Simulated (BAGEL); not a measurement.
# SiBrCl3 (bromotrichlorosilane) at HF/6-31G(d) (density fitting with svp-jkfit, spherical functions)

What is the energy difference between two shapes of SiBrCl3 (bromotrichlorosilane) at HF/6-31G* (density fitting with svp-jkfit, spherical functions)? 

The results are computed with BAGEL 1.2.2.

7 further runs of the same task are left out: 1 that didn't finish, 6 set aside as unsound or not needed.

### 1 The molecule

The species is SiBrCl3 (5 atoms), meant as a singlet with charge 0. SMILES: `Cl[Si](Cl)(Cl)Br`. Geometry: relaxed at PBE0-D4/def2-TZVP.

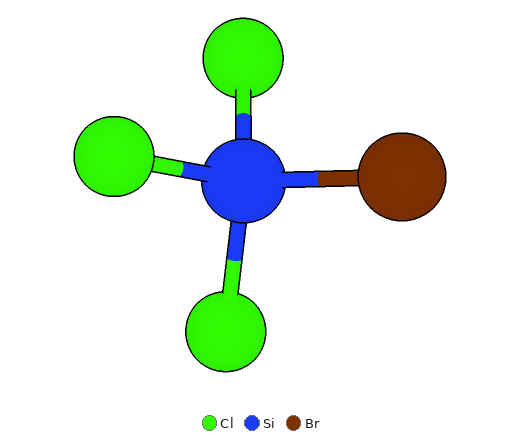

The structure, seen from a chosen angle (chlorine green, silicon blue, bromine brown).

### 2 Energy and forces at HF/6-31G(d) (density fitting with svp-jkfit, spherical functions)

Input file job.json:

```json
{ "bagel": [

{
  "title": "molecule",
  "basis": "6-31gs.json",
  "df_basis": "svp-jkfit",
  "angstrom": true,
  "geometry": [
    { "atom": "Cl", "xyz": [   -0.852900,   -0.217700,    1.821600 ] },
    { "atom": "Si", "xyz": [    0.003400,   -0.042600,   -0.003200 ] },
    { "atom": "Cl", "xyz": [    1.690500,   -1.158200,   -0.059200 ] },
    { "atom": "Cl", "xyz": [   -1.285700,   -0.709700,   -1.412800 ] },
    { "atom": "Br", "xyz": [    0.494400,    2.054400,   -0.387900 ] }
  ]
},
{
  "title": "force",
  "method": [
    {
      "title": "hf"
    }
  ]
}

]}
```

The basis set 6-31G* is read from a file made from the Basis Set Exchange's data (not shown).

The run is started by

```
BAGEL_NUM_THREADS=1 BAGEL job.json > job.out
```

The program printed:

```text
* using 1 threads per process

  ===============================================================
  ===============================================================

  *** Geometry ***

  { "atom" : "Cl", "xyz" : [     -1.611747,     -0.411393,      3.442325 ] },
  { "atom" : "Si", "xyz" : [      0.006425,     -0.080502,     -0.006047 ] },
  { "atom" : "Cl", "xyz" : [      3.194582,     -2.188681,     -0.111872 ] },
  { "atom" : "Cl", "xyz" : [     -2.429621,     -1.341139,     -2.669805 ] },
  { "atom" : "Br", "xyz" : [      0.934281,      3.882253,     -0.733025 ] },

  Number of auxiliary basis functions:      778

  Since a DF basis is specified, we compute 2- and 3-index integrals:
    o Being stored without compression. Storage requirement is 0.067 GB

  Number of basis functions:      104
  Number of electrons      :      100

    * METHOD: MOLECULE                             0.75

  The gradients will be computed analytically.

  *** RHF ***

  === Nuclear Repulsion ===
   718.5685263319

      * DIIS with orbital gradients will be used.

  === RHF iteration (6-31gs.json) ===
      0      -4239.54477165          0.00910532           0.29
      1      -4239.62273784          0.00570152           0.27
      2      -4239.65640301          0.00061384           0.26
      3      -4239.65719457          0.00011438           0.26
      4      -4239.65722703          0.00002648           0.32
      5      -4239.65722891          0.00000753           0.26
      6      -4239.65722904          0.00000186           0.27
      7      -4239.65722904          0.00000078           0.30
      8      -4239.65722904          0.00000017           0.26
      9      -4239.65722904          0.00000005           0.25
     10      -4239.65722904          0.00000002           0.25
     11      -4239.65722904          0.00000001           0.25
    * SCF iteration converged.

    * Permanent dipole moment:
           (   -0.022749,    -0.097767,     0.017959) a.u.

  * Nuclear energy gradient

    o Atom   0
        x          0.0016499512
        y          0.0006107269
        z         -0.0034238298
    o Atom   1
        x         -0.0003230289
        y         -0.0012879430
        z          0.0002349490
    o Atom   2
        x         -0.0030315744
        y          0.0023390514
        z          0.0000518239
    o Atom   3
        x          0.0024492008
        y          0.0015220211
        z          0.0025531818
    o Atom   4
        x         -0.0007445489
        y         -0.0031838547
        z          0.0005838754
  * Gradient computed with                              6.26

    * METHOD: FORCE                                9.99

  ===============================================================
```

It took 11 s on 1 thread of AMD EPYC 9R45 (Zen 5), shared host; peak memory 0.46 GiB.

### 3 The distorted shape, same level

Input file job.json:

```json
{ "bagel" : [

{
  "title" : "molecule",
  "basis" : "6-31gs.json",
  "df_basis" : "svp-jkfit",
  "angstrom" : "true",
  "geometry" : [
    { "atom" : "Cl", "xyz" : [   -0.760253,   -0.284628,    1.813683 ] },
    { "atom" : "Si", "xyz" : [    0.159929,   -0.014626,   -0.013609 ] },
    { "atom" : "Cl", "xyz" : [    1.717274,   -1.261778,   -0.007587 ] },
    { "atom" : "Cl", "xyz" : [   -1.267353,   -0.563585,   -1.424393 ] },
    { "atom" : "Br", "xyz" : [    0.365078,    2.086987,   -0.286625 ] }
  ]
},
{
  "title" : "force",
  "method" : [
    { "title" : "hf" }
  ]
}

]}
```

The basis set 6-31G* is read from a file made from the Basis Set Exchange's data (not shown).

The run is started by

```
BAGEL_NUM_THREADS=1 BAGEL job.json > job.out
```

The program printed:

```text
* using 1 threads per process

  ===============================================================
  ===============================================================

  *** Geometry ***

  { "atom" : "Cl", "xyz" : [     -1.436670,     -0.537869,      3.427364 ] },
  { "atom" : "Si", "xyz" : [      0.302222,     -0.027639,     -0.025717 ] },
  { "atom" : "Cl", "xyz" : [      3.245178,     -2.384415,     -0.014337 ] },
  { "atom" : "Cl", "xyz" : [     -2.394950,     -1.065021,     -2.691713 ] },
  { "atom" : "Br", "xyz" : [      0.689897,      3.943834,     -0.541643 ] },

  Number of auxiliary basis functions:      778

  Since a DF basis is specified, we compute 2- and 3-index integrals:
    o Being stored without compression. Storage requirement is 0.067 GB

  Number of basis functions:      104
  Number of electrons      :      100

    * METHOD: MOLECULE                             0.63

  The gradients will be computed analytically.

  *** RHF ***

  === Nuclear Repulsion ===
   721.2310791764

      * DIIS with orbital gradients will be used.

  === RHF iteration (6-31gs.json) ===
      0      -4239.53193453          0.00919343           0.29
      1      -4239.61215826          0.00574573           0.28
      2      -4239.64675045          0.00061949           0.27
      3      -4239.64755126          0.00012007           0.27
      4      -4239.64758787          0.00002783           0.27
      5      -4239.64758996          0.00000844           0.26
      6      -4239.64759010          0.00000297           0.27
      7      -4239.64759011          0.00000088           0.26
      8      -4239.64759011          0.00000026           0.25
      9      -4239.64759011          0.00000005           0.25
     10      -4239.64759011          0.00000002           0.25
     11      -4239.64759011          0.00000001           0.26
    * SCF iteration converged.

    * Permanent dipole moment:
           (   -0.490271,    -0.265568,     0.126743) a.u.

  * Nuclear energy gradient

    o Atom   0
        x         -0.0041640632
        y         -0.0004802472
        z          0.0034708591
    o Atom   1
        x          0.0486352130
        y          0.0208301110
        z         -0.0085600415
    o Atom   2
        x         -0.0140643861
        y          0.0003962390
        z          0.0069889663
    o Atom   3
        x         -0.0140428227
        y          0.0029526123
        z         -0.0056876428
    o Atom   4
        x         -0.0163639410
        y         -0.0236987152
        z          0.0037878593
  * Gradient computed with                              6.38

    * METHOD: FORCE                               10.08

  ===============================================================
```

It took 11 s on 1 thread of AMD EPYC 9R45 (Zen 5), shared host; peak memory 0.46 GiB.

### 4 Results

At HF/6-31G* (density fitting with svp-jkfit, spherical functions):

| quantity | value |
| --- | --- |
| first shape: total energy | -4239.65723 Eh |
| first shape: dipole moment | 0.26 D |
| first shape: largest force on an atom | 0.198 eV/Å |
| distorted shape: total energy | -4239.64759 Eh |
| distorted shape: dipole moment | 1.45 D |
| distorted shape: largest force on an atom | 2.756 eV/Å |
| energy change with the atoms displaced | 0.262 eV |

In words: With the atoms displaced the energy rises by 0.26 eV (6.0 kcal/mol). The first shape isn't relaxed at this level, so the change isn't measured from a minimum.
